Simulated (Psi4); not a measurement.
# CH4FSi: property calculation

System: CH4FSi, multiplicity 2, SMILES C[SiH]F.
Method: wB97M-V/cc-pV(T+d)Z, UKS (Psi4 1.11).

The geometry comes from this level: PBE0-D4/def2-TZVP.

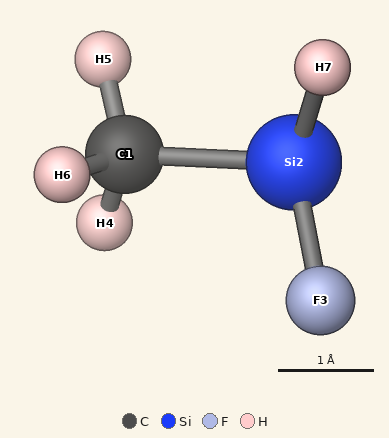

*The structure as given in the input (ball-and-stick view, seen at a tilt; atoms are numbered from 1 in the order of the input).*

Bond lengths as drawn: C–H 1.09 Å, C–Si 1.86 Å, F–Si 1.61 Å and H–Si 1.49 Å.

Input file (ch4fsi.inp)
```
memory 1600 mb

molecule system {
  0 2
  C     -0.653500     0.389500    -0.298000
  Si     0.917400    -0.594100    -0.104100
  F      0.640700    -1.812800     0.909600
  H     -1.444900    -0.207800    -0.754100
  H     -0.470200     1.260900    -0.931700
  H     -1.000700     0.738300     0.679600
  H      2.011300     0.226000     0.498700
  units angstrom
  symmetry c1
}

set basis cc-pV(T+d)Z
set reference uks
set puream true
set scf_type df
set dft_radial_points 99
set dft_spherical_points 590
set maxiter 150

E, wfn = energy('wb97m-v', return_wfn=True)
oeprop(wfn, 'DIPOLE', 'QUADRUPOLE', 'MULLIKEN_CHARGES', 'LOWDIN_CHARGES')
```

Launch command:
```bash
psi4 -n 1 ch4fsi.inp ch4fsi.out
```

Log
```
Psi4 1.11 release

   => Loading Basis Set <=

    Name: CC-PV(T+D)Z
    Role: ORBITAL
    Keyword: BASIS

         ---------------------------------------------------------
                                   SCF
                              UKS Reference
                        1 Threads,   1525 MiB Core
         ---------------------------------------------------------

  ==> Geometry <==

    Molecular point group: c1
    Full point group: C1

    Geometry (in Angstrom), charge = 0, multiplicity = 2:

       Center              X                  Y                   Z               Mass
    ------------   -----------------  -----------------  -----------------  -----------------
         C           -1.115113827748     1.093461015053    -0.461174546695    12.000000000000
         SI           0.455786172252     0.109861015053    -0.267274546695    27.976926534650
         F            0.179086172252    -1.108838984947     0.746425453305    18.998403162730
         H           -1.906513827748     0.496161015053    -0.917274546695     1.007825032230
         H           -0.931813827748     1.964861015053    -1.094874546695     1.007825032230
         H           -1.462313827748     1.442261015053     0.516425453305     1.007825032230
         H            1.549686172252     0.929961015053     0.335525453305     1.007825032230

  Running in c1 symmetry.

  Rotational constants: A =      0.75453  B =      0.22857  C =      0.18675 [cm^-1]
  Rotational constants: A =  22620.26884  B =   6852.29572  C =   5598.55578 [MHz]
  Nuclear repulsion =  106.882451970993884

  Charge       = 0
  Multiplicity = 2
  Electrons    = 33
  Nalpha       = 17
  Nbeta        = 16

  ==> Algorithm <==

  SCF Algorithm Type is DF.
  DIIS enabled.
  MOM disabled.
  Fractional occupation disabled.
  Guess Type is SAD.
  Energy threshold   = 1.00e-06
  Density threshold  = 1.00e-06
  Integral threshold = 1.00e-12

  ==> Primary Basis <==

  Basis Set: CC-PV(T+D)Z
    Blend: CC-PV(T+D)Z
    Number of shells: 57
    Number of basis functions: 155
    Number of Cartesian functions: 175
    Spherical Harmonics?: true
    Max angular momentum: 3

  ==> DFT Potential <==

   => LibXC <=

    Version 7.1.2

   => Composite Functional: WB97M-V <=

    wB97M-V Hyb-GGA Exchange-Correlation Functional

    Deriv               =              1
    GGA                 =           TRUE
    Meta                =           TRUE

    Exchange Hybrid     =           TRUE
    MP2 Hybrid          =          FALSE

   => Exchange-Correlation Functionals <=

    1.0000   wB97M-V exchange-correlation functional

   => Exact (HF) Exchange <=

    0.8500            HF,LR [omega = 0.3000]
    0.1500               HF

   => LibXC Density Thresholds  <==

    XC_HYB_MGGA_XC_WB97M_V:  1.00E-13

   => VV10 Non-Local Parameters <=

    VV10 B              =     6.0000E+00
    VV10 C              =     1.0000E-02

   => Molecular Quadrature <=

    Radial Scheme          =       TREUTLER
    Pruning Scheme         =           NONE
    Nuclear Scheme         =       TREUTLER

    Blocking Scheme        =         OCTREE
    BS radius alpha        =              1
    Pruning alpha          =              1
    Radial Points          =             99
    Spherical Points       =            590
    Total Points           =         390378
    Total Blocks           =           2822
    Max Points             =            256
    Max Functions          =            155
    Weights Tolerance      =       1.00E-15

   => Loading Basis Set <=

    Name: (CC-PV(T+D)Z AUX)
    Role: JKFIT
    Keyword: DF_BASIS_SCF

  ==> Integral Setup <==

  DFHelper Memory: AOs need 0.217 GiB; user supplied 0.217 GiB.
  SCF_SUBTYPE=INCORE selected. In-core MEM_DF algorithm will be used.
  Using in-core AOs.

  ==> MemDFJK: Density-Fitted J/K Matrices <==

    J tasked:                   Yes
    K tasked:                   Yes
    wK tasked:                  Yes
    Omega:                3.000E-01
    Memory [MiB]:               222
    Algorithm:                 Core
    Schwarz Cutoff:           1E-12
    Mask sparsity (%):       1.4651
    Fitting Condition:        1E-10

   => Auxiliary Basis Set <=

  Basis Set: (CC-PV(T+D)Z AUX)
    Blend: CC-PVTZ-JKFIT
    Number of shells: 127
    Number of basis functions: 399
    Number of Cartesian functions: 477
    Spherical Harmonics?: true
    Max angular momentum: 4

  Cached 25.0% of DFT collocation blocks in 0.860 [GiB].

  Minimum eigenvalue in the overlap matrix is 1.7998207896E-03.
  Reciprocal condition number of the overlap matrix is 2.6599793216E-04.
    Using symmetric orthogonalization.

  ==> Pre-Iterations <==

  SCF Guess: Superposition of Atomic Densities via on-the-fly atomic UHF (no occupation information).

   -------------------------
    Irrep   Nso     Nmo
   -------------------------
     A        155     155
   -------------------------
    Total     155     155
   -------------------------

  ==> Iterations <==

                           Total Energy        Delta E     RMS |[F,P]|

   @DF-UKS iter SAD:  -429.16157443933412   -4.29162e+02   0.00000e+00
   @DF-UKS iter   1:  -429.69069645652201   -5.29122e-01   3.99149e-03 DIIS/ADIIS
   @DF-UKS iter   2:  -429.74664632019409   -5.59499e-02   3.42798e-03 DIIS/ADIIS
   @DF-UKS iter   3:  -429.85226517572568   -1.05619e-01   4.42570e-04 DIIS/ADIIS
   @DF-UKS iter   4:  -429.85362985515741   -1.36468e-03   1.64998e-04 DIIS/ADIIS
   @DF-UKS iter   5:  -429.85394909766075   -3.19243e-04   3.72353e-05 DIIS
   @DF-UKS iter   6:  -429.85397525663279   -2.61590e-05   7.73013e-06 DIIS
   @DF-UKS iter   7:  -429.85397815412841   -2.89750e-06   2.33881e-06 DIIS
   @DF-UKS iter   8:  -429.85397852752368   -3.73395e-07   8.39244e-07 DIIS
  Energy and wave function converged.

  ==> Post-Iterations <==

   Electrons on quadrature grid:
      Nalpha   =   16.9999999823 ; deviation = -1.767e-08
      Nbeta    =   16.0000002617 ; deviation = 2.617e-07
      Ntotal   =   33.0000002441 ; deviation = 2.441e-07

   @Spin Contamination Metric:   8.411380190E-04
   @S^2 Expected:                7.500000000E-01
   @S^2 Observed:                7.508411380E-01
   @S   Expected:                5.000000000E-01
   @S   Observed:                5.000000000E-01

    Orbital Energies [Eh]
    ---------------------

    Alpha Occupied:

       1A    -66.449840     2A    -24.889349     3A    -10.339764
       4A     -5.469364     5A     -3.787067     6A     -3.783567
       7A     -3.780589     8A     -1.314546     9A     -0.833816
      10A     -0.652114    11A     -0.561628    12A     -0.555063
      13A     -0.535008    14A     -0.518839    15A     -0.506895
      16A     -0.427418    17A     -0.286654

    Alpha Virtual:

      18A      0.087860    19A      0.096023    20A      0.151514
      21A      0.155841    22A      0.161664    23A      0.177437
      24A      0.251530    25A      0.291123    26A      0.294900
      27A      0.299576    28A      0.311227    29A      0.333065
      30A      0.365169    31A      0.394924    32A      0.402120
      33A      0.420662    34A      0.462385    35A      0.519366
      36A      0.527910    37A      0.532543    38A      0.603885
      39A      0.649993    40A      0.732726    41A      0.740730
      42A      0.788752    43A      0.827406    44A      0.874721
      45A      0.904078    46A      0.922255    47A      0.941109
      48A      0.948198    49A      0.981144    50A      0.988726
      51A      1.022055    52A      1.041219    53A      1.060607
      54A      1.070330    55A      1.084082    56A      1.145085
      57A      1.185633    58A      1.214835    59A      1.259448
      60A      1.274503    61A      1.302650    62A      1.326885
      63A      1.344563    64A      1.356021    65A      1.413030
      66A      1.423907    67A      1.439222    68A      1.492650
      69A      1.542634    70A      1.555286    71A      1.586015
      72A      1.624068    73A      1.780519    74A      2.143067
      75A      2.188676    76A      2.193468    77A      2.290078
      78A      2.300631    79A      2.347259    80A      2.401432
      81A      2.470100    82A      2.546426    83A      2.592943
      84A      2.744335    85A      2.779376    86A      2.799647
      87A      2.852377    88A      2.858315    89A      2.865128
      90A      2.971207    91A      3.007994    92A      3.063312
      93A      3.069945    94A      3.111555    95A      3.148525
      96A      3.189202    97A      3.345162    98A      3.359414
      99A      3.376408   100A      3.399048   101A      3.443898
     102A      3.473517   103A      3.488433   104A      3.508232
     105A      3.520110   106A      3.567481   107A      3.660293
     108A      3.713727   109A      3.788367   110A      3.805726
     111A      3.845018   112A      3.917908   113A      3.960776
     114A      3.989314   115A      4.033026   116A      4.079378
     117A      4.110571   118A      4.116579   119A      4.142879
     120A      4.289572   121A      4.456225   122A      4.504293
     123A      4.546660   124A      4.607412   125A      4.620828
     126A      4.756937   127A      4.766544   128A      4.851817
     129A      4.894737   130A      4.932126   131A      5.073297
     132A      5.083538   133A      5.104499   134A      5.130913
     135A      5.263721   136A      5.280762   137A      5.309885
     138A      5.471600   139A      5.812321   140A      5.818197
     141A      5.836871   142A      7.004791   143A      7.006591
     144A      7.017001   145A      7.032200   146A      7.057938
     147A      7.080411   148A      7.099931   149A      8.458649
     150A      8.476344   151A      8.731515   152A      8.777680
     153A      8.908335   154A     11.096802   155A     12.583637

    Beta Occupied:

       1A    -66.446594     2A    -24.887145     3A    -10.338562
       4A     -5.465451     5A     -3.781242     6A     -3.778225
       7A     -3.776768     8A     -1.309982     9A     -0.829755
      10A     -0.640133    11A     -0.556042    12A     -0.544585
      13A     -0.525489    14A     -0.512631    15A     -0.501873
      16A     -0.417532

    Beta Virtual:

      17A     -0.016434    18A      0.095805    19A      0.101910
      20A      0.155468    21A      0.161761    22A      0.166121
      23A      0.183427    24A      0.260603    25A      0.299205
      26A      0.304001    27A      0.309944    28A      0.327547
      29A      0.341989    30A      0.371983    31A      0.399798
      32A      0.414832    33A      0.435095    34A      0.481088
      35A      0.521731    36A      0.529967    37A      0.533723
      38A      0.610416    39A      0.659955    40A      0.737346
      41A      0.749232    42A      0.797719    43A      0.836774
      44A      0.886091    45A      0.919694    46A      0.936424
      47A      0.945216    48A      0.959598    49A      0.994155
      50A      1.001684    51A      1.031462    52A      1.057610
      53A      1.069271    54A      1.082947    55A      1.099809
      56A      1.158307    57A      1.195294    58A      1.220759
      59A      1.279438    60A      1.297192    61A      1.324605
      62A      1.353469    63A      1.358193    64A      1.367049
      65A      1.427238    66A      1.439703    67A      1.448926
      68A      1.510708    69A      1.551354    70A      1.570752
      71A      1.601985    72A      1.630590    73A      1.788462
      74A      2.159830    75A      2.195064    76A      2.227896
      77A      2.299847    78A      2.310013    79A      2.357118
      80A      2.422358    81A      2.480268    82A      2.558070
      83A      2.600411    84A      2.754124    85A      2.784759
      86A      2.804906    87A      2.857290    88A      2.863260
      89A      2.873166    90A      2.979147    91A      3.012659
      92A      3.068573    93A      3.074969    94A      3.119370
      95A      3.154231    96A      3.198860    97A      3.361091
      98A      3.367373    99A      3.390672   100A      3.413770
     101A      3.464828   102A      3.486446   103A      3.506927
     104A      3.520510   105A      3.534604   106A      3.575890
     107A      3.685260   108A      3.746303   109A      3.799667
     110A      3.810871   111A      3.856682   112A      3.925796
     113A      3.986943   114A      4.005690   115A      4.038446
     116A      4.093126   117A      4.113937   118A      4.120836
     119A      4.144978   120A      4.291938   121A      4.463087
     122A      4.533762   123A      4.557702   124A      4.616078
     125A      4.630072   126A      4.761025   127A      4.775394
     128A      4.859421   129A      4.901286   130A      4.937084
     131A      5.080587   132A      5.086606   133A      5.107403
     134A      5.137916   135A      5.269628   136A      5.284722
     137A      5.324012   138A      5.502435   139A      5.820283
     140A      5.824561   141A      5.846769   142A      7.008697
     143A      7.010472   144A      7.020990   145A      7.035649
     146A      7.062470   147A      7.082327   148A      7.102898
     149A      8.465560   150A      8.483368   151A      8.739873
     152A      8.781065   153A      8.913914   154A     11.101575
     155A     12.587171

    Final Occupation by Irrep:
              A
    DOCC [    16 ]
    SOCC [     1 ]
    NA   [    17 ]
    NB   [    16 ]

  @DF-UKS Final Energy:  -429.85397852752368

   => Energetics <=

    Nuclear Repulsion Energy =            106.8824519709938841
    One-Electron Energy =                -806.7464986825059441
    Two-Electron Energy =                 298.2577417424574833
    DFT Exchange-Correlation Energy =     -28.3834670375063176
    Empirical Dispersion Energy =           0.0000000000000000
    VV10 Nonlocal Energy =                  0.1357934790371868
    Total Energy =                       -429.8539785275236795

  UHF NO Occupations:
  HONO-2 :   15  A 1.9999325
  HONO-1 :   16  A 1.9997376
  HONO-0 :   17  A 1.0000000
  LUNO+0 :   18  A 0.0002624
  LUNO+1 :   19  A 0.0000675
  LUNO+2 :   20  A 0.0000454
  LUNO+3 :   21  A 0.0000176

Computation Completed

Properties will be evaluated at   0.000000,   0.000000,   0.000000 [a0]

Properties computed using the SCF density matrix

 Multipole Moments:

 ------------------------------------------------------------------------------------
     Multipole            Electronic (a.u.)      Nuclear  (a.u.)        Total (a.u.)
 ------------------------------------------------------------------------------------

 L = 1.  Multiply by 2.5417464519 to convert [e a0] to [Debye]
 Dipole X            :          2.4993181           -2.7379416           -0.2386235
 Dipole Y            :         -5.0684565            5.5794419            0.5109854
 Dipole Z            :          1.4708361           -1.7976210           -0.3267848
 Magnitude           :                                                    0.6517941

 ------------------------------------------------------------------------------------

	total time  =        195 seconds =       3.25 minutes

Properties will be evaluated at   0.000000,   0.000000,   0.000000 [a0]
OEProp: No title given, name of density matrix used for the following properties is 'SCF alpha density'

 Multipole Moments:

 ------------------------------------------------------------------------------------
     Multipole            Electronic (a.u.)      Nuclear  (a.u.)        Total (a.u.)
 ------------------------------------------------------------------------------------

 L = 1.  Multiply by 2.5417464519 to convert [e a0] to [Debye]
 Dipole X            :          2.4993181           -2.7379416           -0.2386235
 Dipole Y            :         -5.0684565            5.5794419            0.5109854
 Dipole Z            :          1.4708361           -1.7976210           -0.3267848
 Magnitude           :                                                    0.6517941

 L = 2.  Multiply by 1.3450342976 to convert [e a0^2] to [Debye ang]
 Quadrupole XX       :        -89.4134063           70.3530313          -19.0603751
 Quadrupole XY       :         42.0748877          -42.3060112           -0.2311235
 Quadrupole XZ       :        -18.2167798           18.2730006            0.0562208
 Quadrupole YY       :       -110.6290522           90.9208393          -19.7082129
 Quadrupole YZ       :         44.8287524          -44.4071844            0.4215680
 Quadrupole ZZ       :        -54.1941465           34.6749159          -19.5192305
 Traceless XX        :         -4.6678713            5.0367691            0.3688978
 Traceless YY        :        -25.8835172           25.6045771           -0.2789401
 Traceless ZZ        :         30.5513885          -30.6413462           -0.0899577

 ------------------------------------------------------------------------------------
  Mulliken Charges: (a.u.)
   Center  Symbol    Alpha    Beta     Spin     Total
       1     C     3.23071  3.19237  0.03834 -0.42308
       2    SI     7.22049  6.38448  0.83601  0.39504
       3     F     4.65926  4.62185  0.03740 -0.28111
       4     H     0.43956  0.44022 -0.00066  0.12023
       5     H     0.44402  0.44475 -0.00073  0.11123
       6     H     0.45152  0.42790  0.02362  0.12058
       7     H     0.55445  0.48843  0.06601 -0.04288

   Total alpha = 17.00000, Total beta = 16.00000, Total charge = -0.00000

  Lowdin Charges: (a.u.)
   Center  Symbol    Alpha    Beta     Spin     Total
       1     C     3.03564  2.97566  0.05998 -0.01129
       2    SI     7.34154  6.53128  0.81026  0.12718
       3     F     4.48088  4.43034  0.05055  0.08878
       4     H     0.51385  0.51071  0.00314 -0.02456
       5     H     0.51247  0.51016  0.00231 -0.02263
       6     H     0.52250  0.50046  0.02204 -0.02296
       7     H     0.59312  0.54139  0.05173 -0.13451

  Total alpha = 17.00000, Total beta = 16.00000, Total charge = -0.00000

    Psi4 run time: 0:03:14.50
```

Summary

- outcome: converged
- total energy: −429.853979 hartree
- basis functions: 155
- ⟨S²⟩: 0.751
- dipole moment: 1.66 D
- hardware: 1 thread of AMD EPYC (Zen 3), 64 GiB of memory available, shared host
- wall time: 3.3 min
- peak memory: 1.4 GiB
